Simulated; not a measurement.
## What other settings do to the phonons of InH (model cell, started as NiAs type)

Wanted: the effect of changed and faulty phonon settings on InH (model cell, started as NiAs type).

Method: DFT PBEsol, scalar-relativistic, plane waves, PAW.

The structure was built from a prototype and need not be the compound's stable phase.

### 1. The starting structure

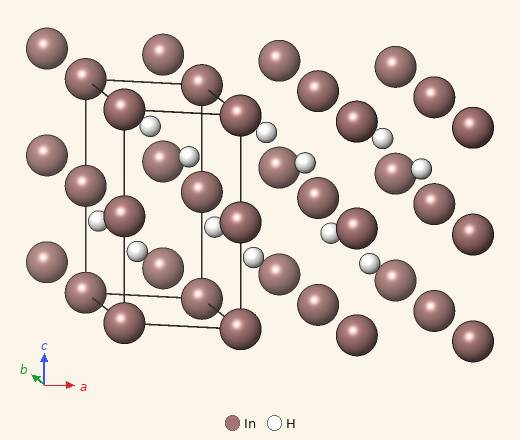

The starting structure, seen slightly off an axis (indium brown, hydrogen white). 3×2×1 cells are drawn. Some periodic images of atoms are drawn too.

Coordinates:

```cif
data_structure
_symmetry_space_group_name_H-M 'P6_3/mmc'
_symmetry_Int_Tables_number 194
_cell_length_a 3.3259
_cell_length_b 3.3259
_cell_length_c 6.2414
_cell_angle_alpha 90.000
_cell_angle_beta 90.000
_cell_angle_gamma 120.000
_cell_volume 59.79
loop_
_atom_site_label
_atom_site_type_symbol
_atom_site_symmetry_multiplicity
_atom_site_Wyckoff_symbol
_atom_site_fract_x
_atom_site_fract_y
_atom_site_fract_z
_atom_site_occupancy
In1 In 2 a 0.00000 0.00000 0.00000 1
H1 H 2 c 0.33333 0.66667 0.25000 1
```

### 2. Zone-centre response

The cell comes from relaxations at this level that are not shown. The zone centre comes first: it holds the modes that light can see, as far as symmetry allows. No field response is asked, since the mesh shows no gap.

Input file input.yaml:

```yaml
crystal:
  lattice:
    - [3.325888386, -2.5922e-06, 0.0]
    - [-1.6629419481, 2.8803051285, 0.0]
    - [0.0, 0.0, 6.2413504719]
  atoms:
    - { symbol: In, position: [0.0, 0.0, 0.0] }
    - { symbol: In, position: [0.0, 0.0, 0.5] }
    - { symbol: H, position: [0.3333333333, 0.6666666667, 0.25] }
    - { symbol: H, position: [0.6666666667, 0.3333333333, 0.75] }
kpoints:
  mp_grid: { grid: [12, 12, 6] }
hamiltonian:
  xc: pbesol
scf:
  occupations: { method: methfessel_paxton, width: 0.15 }
output:
  eigenvalues: true
phonons:
  method: dfpt
```

Launch:

```bash
$ dft run input.yaml --threads 4 --pin off --max-ram 7168MiB --backend cpu --events-out ev --progress --plain --runs-dir out
```

Numbers of over 12 decimals in the logs are rounded to 6 here.

The log of the run:

```text
Engine: dft, aarch64-unknown-linux-gnu
Pseudopotentials: kind: paw
Pseudopotential: In, paw, valence charge 13, recommended cutoff 420 eV (normal), In.paw
Pseudopotential: H, paw, valence charge 1, recommended cutoff 420 eV (normal), H.paw
Functional definition: PBEsol
  exchange = pbesol_x
  correlation = pbesol_c
Crystal: 4 atoms, lattice volume = 59.789 Å³
Basis set: ecut = 420 eV, 1185 PW (Γ), exchange–correlation on 48×48×96 points (8 copies of the dense FFT grid, shifted against one another)
Bands: 18, of which v1, the nominal top of the filled ones, is band 14 counted from 1 (13 counted from 0)
Symmetry: 24 space group operations
k-points: 242 of 864 (irreducible under 2 space group operations, time reversal used)
Non-local potential: In, projectors of the file, l = 0: 2, l = 1: 2, l = 2: 2, l = 3: 2
Non-local potential: H, projectors of the file, l = 0: 2, l = 1: 1
PAW form: soft (Blöchl's): semilocal exchange-correlation on the pseudo side does not see the compensation charge
PAW frozen core: In, regenerated for the run's functional, and the local potential with it (the file was generated under x = pbe(κ = 0.804, μ = 0.219515), c = pbe(β = 0.066725))
PAW one-centre angular grid: In, 590 points (default); XC on 64 Gauss nodes
PAW one-centre angular grid: H, 110 points (default); XC on 64 Gauss nodes
Initial density: superposition of atomic densities (neutral atoms: chi_scale 0, normalization atom), corrected by the library's trained network
Initial wavefunctions: pseudopotential atomic-orbital guess
Functional: x = pbesol(κ = 0.804, μ = 0.123457), c = pbesol(β = 0.046)
SCF iter   1: F=—  HF=-11080.237807 eV  |F-HF|=—  |Δ(HF+E_count)|=         —  Δρ=9.16e-3  dr2=4.61e-2  ethr=1.77e-3  ⟨swp⟩=5.4  Hψ=20440  notcnv=0
preconditioner: auto → Kerker (q_TF=auto, 2.404 Å⁻¹)  [metal: Δε(μ)=0.020 eV  Ē_g=14.823 eV  σ=0.150 eV  W_gap=0.11  n_scr=22 (ndim 8)  ℏωp=25.4 eV  f_vac=0.000  D(μ)=1.03/eV (n_scr^D=2)]
SCF iter   2: F=—  HF=-11080.224268 eV  |F-HF|=—  |Δ(HF+E_count)|=   1.35e-2  S|Δr|=    0.00e0  Δρ=4.48e-3  dr2=1.23e-2  ethr=1.65e-4  ⟨swp⟩=1.0  Hψ=6292  notcnv=0
SCF iter   3: F=—  HF=-11080.220410 eV  |F-HF|=—  |Δ(HF+E_count)|=   3.86e-3  S|Δr|=    0.00e0  Δρ=7.42e-4  dr2=2.39e-4  ethr=4.38e-5  ⟨swp⟩=2.5  Hψ=6879  notcnv=0
SCF iter   4: F=—  HF=-11080.220428 eV  |F-HF|=—  |Δ(HF+E_count)|=   1.77e-5  S|Δr|=    0.00e0  Δρ=2.59e-4  dr2=5.14e-5  ethr=8.55e-7  ⟨swp⟩=2.4  Hψ=7488  notcnv=0
SCF iter   5: F=—  HF=-11080.220441 eV  |F-HF|=—  |Δ(HF+E_count)|=   1.26e-5  S|Δr|=    0.00e0  Δρ=1.71e-4  dr2=1.25e-5  ethr=1.84e-7  ⟨swp⟩=1.0  Hψ=4316  notcnv=0
SCF iter   6: F=—  HF=-11080.220438 eV  |F-HF|=—  |Δ(HF+E_count)|=   2.17e-6  S|Δr|=    0.00e0  Δρ=3.02e-5  dr2=4.65e-7  ethr=4.46e-8  ⟨swp⟩=2.1  Hψ=6969  notcnv=0
SCF iter   7: F=—  HF=-11080.220438 eV  |F-HF|=—  |Δ(HF+E_count)|=   1.96e-7  S|Δr|=    0.00e0  Δρ=7.76e-6  dr2=1.91e-8  ethr=1.66e-9  ⟨swp⟩=2.0  Hψ=7575  notcnv=0
SCF iter   8: F=—  HF=-11080.220438 eV  |F-HF|=—  |Δ(HF+E_count)|=   5.33e-9  S|Δr|=    0.00e0  Δρ=1.37e-6  dr2=5.85e-10  ethr=6.83e-11  ⟨swp⟩=2.0  Hψ=6791  notcnv=0
SCF iter   9: F=-11080.220438 eV  HF=-11080.220438 eV  |F-HF|=1.82e-12  |Δ(HF+E_count)|=  1.91e-10  S|Δr|=    0.00e0  Δρ=7.60e-8  dr2=2.91e-12  ethr=1.00e-12  ⟨swp⟩=5.6  Hψ=21799  notcnv=0
SCF 1 converged in 9 iterations: F = -11080.220438 eV  dr2 = 2.91e-12
  greatest PAW one-centre occupation: 0.983 electrons in one spin orbital (limit 2), on the In atom at site 1 (counted from 0), in its partial waves of l = 2
DFPT response loops at Γ: preconditioner auto → Kerker (q_TF=auto, 2.404 Å⁻¹) (partly filled bands, converged f_vac=0.000); β = 1.00, the filter's whole step (`scf.mixing.beta` (0.50) is not read by the response loops under this deck's `scf.mixing.preconditioner`; to damp them name `kerker` or `kerker_dos`, under which they read `scf.mixing.beta`, and type it under 1.00, their step now; both keys bind the ground state too); Broyden in place of MSR1
SCF converged after 9 iterations
Stability not checked: this state was not tested for a lower state beside it, because cold or Methfessel-Paxton smearing, or corrected tetrahedra, fill the levels in a way that the test cannot read (fill_not_monotonic; see scf.lower_state_search)
Free energy (F): -11080.220438 eV
Harris-Foulkes:  -11080.220438 eV  (|F-HF|=1.82e-12)
Internal energy: -11080.220287 eV  (E = F + TS)
E sigma→0 (E₀):  -11080.220400 eV
Entropy (-TS):   -0.000151 eV (-0.038 meV/atom)
Fermi energy:    9.023594 eV
--- Per-component energies (eV) ---
  E_band       = -69.992339
  E_kinetic    = 507.546114
  E_local      = -2258.347278  (includes V_loc(G=0)·N_el)
  E_nonlocal   = 737.705801
  E_hartree    = 881.798061
  E_xc         = -445.217925
  E_vxc        = -223.094991  (∫ρ·V_xc dr)
  E_paw        = -8163.193947  (= ΣΔE_a)
  E_vpaw       = -597.396287  (= ΣTr[D̂ρ^β])
  E_aug_tail   = -0.001851  (compensation charges beyond the density's cutoff)
  E_ewald      = -2340.981067
  E_core_change = 0.471805  (= ΣΔE_core)
  E_smearing   = -0.000151  (= −TS)
  E_closure    = 0.000000  (closes the sum)
  Σ components = -11080.220438   (vs F -11080.220438, Δ=0.00e0)
--- Band table (eV; the first three rows and the last of 242) ---
  k-point 0: bands = [... 10 lower, -1.2283, 2.6958, 3.1684, 12.4961, 14.7712, 14.9720, 17.0456, 17.0456]
  k-point 1: bands = [... 10 lower, -1.1164, 1.6389, 4.4321, 11.5284, 14.8418, 15.3237, 17.1880, 17.1880]
  k-point 2: bands = [... 10 lower, -0.7780, 0.6013, 6.0820, 9.7542, 15.0363, 15.4739, 17.6054, 17.6054]
  k-point 241: bands = [... 10 lower, 3.3001, 3.3001, 7.2943, 7.2943, 9.4965, 9.4965, 12.2243, 12.2243]
--- Phonons (Γ-DFPT): 4 representative perturbations + reference, on 242 of 864 k-points (Σ response iterations 14) ---
  k mesh reduced under 2 symmetry operations, with k and −k counted as one. Each operation leaves every solved perturbation unchanged. A smaller set is not used because it would not reduce the number of displacements times k-points to solve
  ASR residual: 3.087e-5 → 0.000e0 eV/Å²; symmetrization residual: 1.811e-5 eV/Å²
  ASR residual per site (eV/Å²): 3.09e-5 3.09e-5 4.60e-6 4.60e-6
  Γ frequencies (cm⁻¹): -556.82 -336.92 -327.93 -327.93 -228.26 -228.26 -42.26 -42.26 0.00 0.00 0.00 131.93
  non-analytic LO–TO correction: not included (Born effective charges unavailable; polar crystals: no LO–TO splitting at Γ)
```

It took 38 s on 4 threads of Arm Neoverse V1, shared host; peak memory 1.1 GiB; 2.4 min of CPU time.

Reading the cycles: dr2 is the Hartree energy of the density residual (eV), the measure of convergence; HF is the Harris–Foulkes estimate of the energy, which meets the free energy F at convergence.

Numbers from this step:

```yaml
volume_per_atom: 14.95 Å³
gap_on_the_k_mesh: 0 eV
sum_rule_residual_before_enforcement: 3.09e-5 eV/Å²
point_group: 6/mmm
highest_optical_mode_at_the_zone_centre_no_lo_to_term: 131.9 cm⁻¹
lowest_optical_zone_centre_mode: -556.8 cm⁻¹
```

Patterns of degenerate modes are one choice out of their space. Modes at Γ, with each element's share of the kinetic energy (negative means imaginary):

| mode | frequency (cm⁻¹) | symmetry | In % | H % |
| --- | --- | --- | --- | --- |
| 1 | -556.8 | B1g | 0 | 100 |
| 2 | -336.9 | A2u | 1 | 99 |
| 3 | -327.9 | E1u | 1 | 99 |
| 4 | -327.9 | E1u | 1 | 99 |
| 5 | -228.3 | E2g | 0 | 100 |
| 6 | -228.3 | E2g | 0 | 100 |
| 7 | -42.3 | E2u | 100 | 0 |
| 8 | -42.3 | E2u | 100 | 0 |
| 9 | 0.0 | acoustic | 99 | 1 |
| 10 | 0.0 | acoustic | 99 | 1 |
| 11 | 0.0 | acoustic | 99 | 1 |
| 12 | 131.9 | B2u | 100 | 0 |

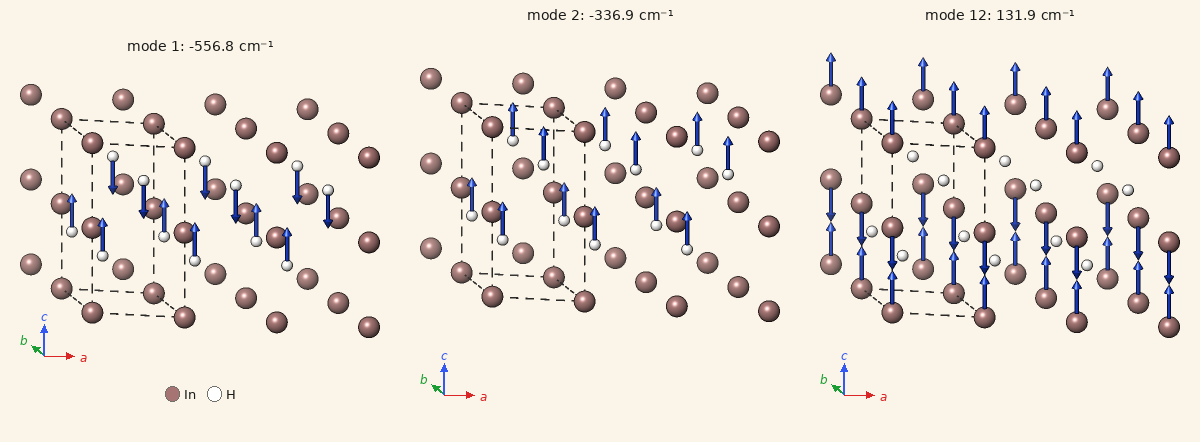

Displacement patterns of modes 1, 2 and 12 at Γ; arrows are exaggerated. 3×2×1 cells are drawn. Some periodic images of atoms are drawn too.

Before it was imposed, the acoustic sum rule was missed by 3.1e-5 eV/Å². Small misses are needed for a sound result but don't prove that mesh and cutoff are converged. The lowest optical mode is imaginary, 556.8i cm⁻¹, so the energy falls along it.

### 3. The dispersion

The mesh has a single point along some directions, so zone-edge points there are not solved. Linear response on a 3×3×1 q mesh gives force constants as far as a supercell of that size would.

Edit input.yaml of step 2 so:

```diff
@@ -20 +20,9 @@
   method: dfpt
+  qmesh: [3, 3, 1]
+  temperatures: { t_max: 1000, t_step: 50 }
+  qpath:
+    path:
+      - [[0.0, 0.0, 0.0], [0.5, 0.0, 0.0], [0.33333333, 0.33333333, 0.0], [0.0, 0.0, 0.0], [0.0, 0.0, 0.5], [0.5, 0.0, 0.5], [0.33333333, 0.33333333, 0.5], [0.0, 0.0, 0.5]]
+      - [[0.5, 0.0, 0.5], [0.5, 0.0, 0.0]]
+      - [[0.33333333, 0.33333333, 0.5], [0.33333333, 0.33333333, 0.0]]
+    npoints: 10
```

The log of the run:

```text
[...]
Crystal: 4 atoms, lattice volume = 59.789 Å³
Basis set: ecut = 420 eV, 1185 PW (Γ), exchange–correlation on 48×48×96 points (8 copies of the dense FFT grid, shifted against one another)
Bands: 18, of which v1, the nominal top of the filled ones, is band 14 counted from 1 (13 counted from 0)
Symmetry: 24 space group operations
k-points: 76 of 864
[...]
SCF iter   1: F=—  HF=-11080.237810 eV  |F-HF|=—  |Δ(HF+E_count)|=         —  Δρ=9.16e-3  dr2=4.61e-2  ethr=1.77e-3  ⟨swp⟩=5.4  Hψ=6443  notcnv=0
[...]
SCF iter   9: F=-11080.220438 eV  HF=-11080.220438 eV  |F-HF|=3.64e-12  |Δ(HF+E_count)|=  1.95e-10  S|Δr|=    0.00e0  Δρ=1.15e-7  dr2=7.74e-12  ethr=1.00e-12  ⟨swp⟩=5.3  Hψ=6998  notcnv=0
SCF 1 converged in 9 iterations: F = -11080.220438 eV  dr2 = 7.74e-12
[...]
phonons: the bands overlap, so this run is a metal and interpolates without the dipole-dipole term. If the crystal is really an insulator or semiconductor, its LO-TO splitting is missing
NSCF: frozen V_eff on 76 k-points
[...]
DFPT response loops at q = (0, 0, 0) (fractional): preconditioner auto → Kerker (q_TF=auto, 2.404 Å⁻¹) (partly filled bands, converged f_vac=0.000); β = 1.00, the filter's whole step (`scf.mixing.beta` (0.50) is not read by the response loops under this deck's `scf.mixing.preconditioner`; to damp them name `kerker` or `kerker_dos`, under which they read `scf.mixing.beta`, and type it under 1.00, their step now; both keys bind the ground state too); Broyden in place of MSR1
[...]
SCF converged after 9 iterations
[...]
Free energy (F): -11080.220438 eV
[...]
Internal energy: -11080.220287 eV  (E = F + TS)
E sigma→0 (E₀):  -11080.220400 eV
Entropy (-TS):   -0.000151 eV (-0.038 meV/atom)
Fermi energy:    9.023595 eV
[...]
--- Band table (eV; the first three rows and the last of 76) ---
  k-point 0: bands = [... 10 lower, -1.2283, 2.6958, 3.1684, 12.4961, 14.7712, 14.9720, 17.0456, 17.0456]
  k-point 1: bands = [... 10 lower, -1.1164, 1.6389, 4.4321, 11.5284, 14.8418, 15.3237, 17.1880, 17.1880]
  k-point 2: bands = [... 10 lower, -0.7780, 0.6013, 6.0820, 9.7542, 15.0363, 15.4739, 17.6054, 17.6054]
  k-point 75: bands = [... 10 lower, 5.0412, 5.0412, 5.9067, 5.9067, 8.2960, 8.2960, 13.3807, 13.3807]
--- Phonons (Γ-DFPT): 4 representative perturbations + reference (Σ response iterations 14) ---
  ASR residual: 6.188e-5 → 0.000e0 eV/Å²; symmetrization residual: 8.775e-7 eV/Å²
  ASR residual per site (eV/Å²): 6.19e-5 6.19e-5 5.71e-5 5.71e-5
[...]
--- Phonons (arbitrary-q DFPT): 3 irreducible q on the 3×3×1 mesh ---
  q = [0.0000, 0.0000, 0.0000] (star 1, of the zone-centre solve; hermiticity 4.52e-7, symmetrization 1.45e-8): -556.82 -336.92 -327.93 -327.93 -228.27 -228.27 -42.26 -42.26 -0.00 -0.00 -0.00 131.93
  q = [0.0000, 0.3333, 0.0000] (star 6, 6 solved perturbations in 3660 linear systems a pass and spin channel, the states on 864 of 864 k-point pairs; hermiticity 2.13e-7, symmetrization 6.59e-8): -684.63 -570.98 -484.58 -350.37 -338.23 -147.05 -43.30 -24.81 53.25 80.53 99.36 123.12
[...]
sum rule: each row above includes the acoustic sum rule's correction from the zone centre's row sums; it moved no ω² by more than (3.92 cm⁻¹)²
  mesh force constants: q→R imaginary residual 0.00e0; ASR residual 6.188e-5 → 0.000e0 eV/Å²; symmetrization residual 2.665e-15 eV/Å²
  interpolated dispersion: 93 rows × 12 modes
  density of states and harmonic sums: on the 21×21×10 q-mesh, interpolated from the force constants of a 3×3×1 supercell (no non-analytic term)
  largest difference from the sums on the solved wave vectors: F 3.64e-1 eV, S 4.73e-4 and C_V 1.12e-4 eV/K
  zero-point energy: 0.023517 eV/cell   skipped modes (ω ≤ 0): 2006, of them read as no rigid motion or as one in doubt: 2003 (6.839e0 modes/cell left out, lowest -684.63 cm⁻¹)   left out of the sums: 5.70e-1 of the cell's modes: C_V's classical limit lies that fraction below 3 k_B per atom; for a crystal, a wire or a layer, F and S can be off by more, and a phonons.interpolated_qmesh denser along its periods is the remedy for the sampling
```

Wall time 3.7 min (4 threads); peak memory 2.4 GiB.

Numbers from this step:

- sum-rule residual before enforcement: 6.19e-5 eV/Å²
- lowest mode on the q mesh (acoustic modes at Γ apart): -684.6 cm⁻¹
- highest frequency at a solved wavevector (no LO-TO term at Γ): 131.9 cm⁻¹

Frequencies (cm⁻¹) solved at each irreducible wavevector; negative means imaginary. Frequencies by wavevector, by row:

| q in reciprocal lattice units | star | mode 1 | mode 2 | mode 3 | mode 4 | mode 10 | mode 11 | mode 12 |
| --- | --- | --- | --- | --- | --- | --- | --- | --- |
| 0 0 0 | 1 | -556.8 | -336.9 | -327.9 | -327.9 | 0 | 0 | 131.9 |
| 0 0.3333 0 | 6 | -684.6 | -571 | -484.6 | -350.4 | 80.5 | 99.4 | 123.1 |
| 0.3333 0.3333 0 | 2 | -600.7 | -533.5 | -461.9 | -461.9 | 91 | 91 | 116.8 |

Symmetry leaves 3 wavevectors to solve. The lowest mode among them, the acoustic zeros apart, lies at q = (0, 0.333, 0) and is imaginary, 684.6i cm⁻¹, so the energy falls along it.

### 4. Test: fixed occupations

The change under test: fixed occupations. Fixed occupations suit insulators. Against the base run the input also has a 2×2×1 q mesh and a cap on SCF iterations.

Edit input.yaml of step 3 so:

```diff
@@ -15,3 +15,4 @@
 scf:
-  occupations: { method: methfessel_paxton, width: 0.15 }
+  occupations: { method: fixed }
+  max_iter: 50
 output:
@@ -20,3 +21,3 @@
   method: dfpt
-  qmesh: [3, 3, 1]
+  qmesh: [2, 2, 1]
   temperatures: { t_max: 1000, t_step: 50 }
```

The log of the run:

```text
Engine: dft, aarch64-unknown-linux-gnu
Pseudopotentials: kind: paw
Pseudopotential: In, paw, valence charge 13, recommended cutoff 420 eV (normal), In.paw
Pseudopotential: H, paw, valence charge 1, recommended cutoff 420 eV (normal), H.paw
Functional definition: PBEsol
  exchange = pbesol_x
  correlation = pbesol_c
Crystal: 4 atoms, lattice volume = 59.789 Å³
Basis set: ecut = 420 eV, 1185 PW (Γ), exchange–correlation on 48×48×96 points (8 copies of the dense FFT grid, shifted against one another)
Bands: 18, of which v1, the nominal top of the filled ones, is band 14 counted from 1 (13 counted from 0)
Symmetry: 24 space group operations
k-points: 76 of 864
Non-local potential: In, projectors of the file, l = 0: 2, l = 1: 2, l = 2: 2, l = 3: 2
Non-local potential: H, projectors of the file, l = 0: 2, l = 1: 1
PAW form: soft (Blöchl's): semilocal exchange-correlation on the pseudo side does not see the compensation charge
PAW frozen core: In, regenerated for the run's functional, and the local potential with it (the file was generated under x = pbe(κ = 0.804, μ = 0.219515), c = pbe(β = 0.066725))
PAW one-centre angular grid: In, 590 points (default); XC on 64 Gauss nodes
PAW one-centre angular grid: H, 110 points (default); XC on 64 Gauss nodes
Initial density: superposition of atomic densities (neutral atoms: chi_scale 0, normalization atom), corrected by the library's trained network
Initial wavefunctions: pseudopotential atomic-orbital guess
Functional: x = pbesol(κ = 0.804, μ = 0.123457), c = pbesol(β = 0.046)
SCF iter   1: F=—  HF=-11079.423115 eV  |F-HF|=—  |Δ(HF+E_count)|=         —  Δρ=6.41e-3  dr2=1.91e-2  ethr=1.77e-3  ⟨swp⟩=4.6  Hψ=5533  notcnv=0  defer=133
preconditioner: auto → Resta (q_TF=auto, 2.404 Å⁻¹)  ε∞=3.9  [insulator: Δε(μ)=0.000 eV  Ē_g=14.827 eV  n_scr=22 (ndim 8)  ℏωp=25.4 eV  f_vac=0.000  ε∞_Penn≈3.9]
SCF iter   2: F=—  HF=-11079.417782 eV  |F-HF|=—  |Δ(HF+E_count)|=   5.33e-3  Δρ=3.23e-3  dr2=4.26e-3  ethr=6.81e-5  ⟨swp⟩=2.0  Hψ=2117  notcnv=0  defer=151
SCF iter   3: F=—  HF=-11079.417141 eV  |F-HF|=—  |Δ(HF+E_count)|=   6.41e-4  Δρ=4.67e-4  dr2=1.11e-4  ethr=1.52e-5  ⟨swp⟩=3.0  Hψ=2588  notcnv=0  defer=151
SCF iter   4: F=—  HF=-11079.417125 eV  |F-HF|=—  |Δ(HF+E_count)|=   1.64e-5  Δρ=2.26e-4  dr2=1.83e-5  ethr=3.98e-7  ⟨swp⟩=2.0  Hψ=2432  notcnv=0  defer=151
SCF iter   5: F=—  HF=-11079.417123 eV  |F-HF|=—  |Δ(HF+E_count)|=   1.36e-6  Δρ=6.47e-5  dr2=1.51e-6  ethr=6.55e-8  ⟨swp⟩=2.6  Hψ=2472  notcnv=0  defer=1
SCF iter   6: F=—  HF=-11079.417122 eV  |F-HF|=—  |Δ(HF+E_count)|=   1.17e-6  Δρ=8.52e-6  dr2=2.67e-8  ethr=5.41e-9  ⟨swp⟩=2.6  Hψ=2406  notcnv=0
SCF iter   7: F=—  HF=-11079.417122 eV  |F-HF|=—  |Δ(HF+E_count)|=   4.32e-9  Δρ=3.16e-7  dr2=5.11e-11  ethr=9.54e-11  ⟨swp⟩=2.0  Hψ=2420  notcnv=0
SCF iter   8: F=-11079.417122 eV  HF=-11079.417122 eV  |F-HF|=0.00e0  |Δ(HF+E_count)|=  1.64e-11  Δρ=7.44e-8  dr2=2.11e-12  ethr=1.00e-12  ⟨swp⟩=7.6  Hψ=8082  notcnv=0
SCF 1 converged in 8 iterations: F = -11079.417122 eV  dr2 = 2.11e-12
[...]
NSCF: frozen V_eff on 76 k-points
NSCF: frozen V_eff on 436 k-points
DFPT response loops at q = (0, 0, 0) (fractional): preconditioner auto → none (the input reference at scf.mixing.eps_inf says where Resta's filter doesn't serve); β = 0.50; Broyden in place of MSR1
NSCF: frozen V_eff on 872 k-points
Step failed. What follows is not a result of the run: it is the report of the last solve that finished, which converged after 8 SCF iterations.
Free energy (F): -11079.417122 eV
Harris-Foulkes:  -11079.417122 eV  (|F-HF|=0.00e0)
Internal energy: -11079.417122 eV  (E = F + TS)
E sigma→0 (E₀):  -11079.417122 eV
Fermi energy:    12.740522 eV
--- Per-component energies (eV) ---
  E_band       = -68.494710
  E_kinetic    = 509.415631
  E_local      = -2259.540963  (includes V_loc(G=0)·N_el)
  E_nonlocal   = 737.542008
  E_hartree    = 881.464659
  E_xc         = -446.575519
  E_vxc        = -224.666284  (∫ρ·V_xc dr)
  E_paw        = -8161.211681  (= ΣΔE_a)
  E_vpaw       = -594.172349  (= ΣTr[D̂ρ^β])
  E_aug_tail   = -0.001995  (compensation charges beyond the density's cutoff)
  E_ewald      = -2340.981067
  E_core_change = 0.471805  (= ΣΔE_core)
  E_smearing   = -0.000000  (= −TS)
  E_closure    = 0.000000  (closes the sum)
  Σ components = -11079.417122   (vs F -11079.417122, Δ=0.00e0)
--- Band table (eV; the first three rows and the last of 76) ---
  k-point 0: bands = [... 10 lower, -1.1645, 2.8466, 3.1659, 12.7405, 14.9399, 15.0094, 17.0643, 17.0643]
  k-point 1: bands = [... 10 lower, -1.0522, 1.7192, 4.5020, 11.7054, 15.0102, 15.4333, 17.2063, 17.2063]
  k-point 2: bands = [... 10 lower, -0.7125, 0.6730, 6.1672, 9.8820, 15.2036, 15.6265, 17.6223, 17.6223]
  k-point 75: bands = [... 10 lower, 5.2283, 5.2283, 5.9133, 5.9133, 8.3086, 8.3086, 13.4577, 13.4577]
End of that report.
Error: the response at this wavevector couples the highest filled band at k = (0, 0, 0) (solve channel 0), 12.740522 eV, to an empty band under it a wavevector away, 7.982316 eV, and its solver takes only pairs whose filled levels lie under their empty ones. Fill the bands by a smearing (scf.occupations.method), at a wavevector that carries the k mesh onto itself
```

Elapsed: 35 s, on 4 threads; peak memory 1.2 GiB.

The run ended with an error after its SCF cycle had converged; no result of it is taken.

The fault put into the input: fixed occupations on a metal.

(Continued in part 2 of 2.)

[Logs are printed without paths, hosts, clocks, repeated set-up lines and the standing remarks that a program may print on its own settings, such as how far it seeks lower states.]

[Hosts, paths, dates, database ids (printed as entryN), source tags and the programs' standing remarks are cut or masked in the printed files.]
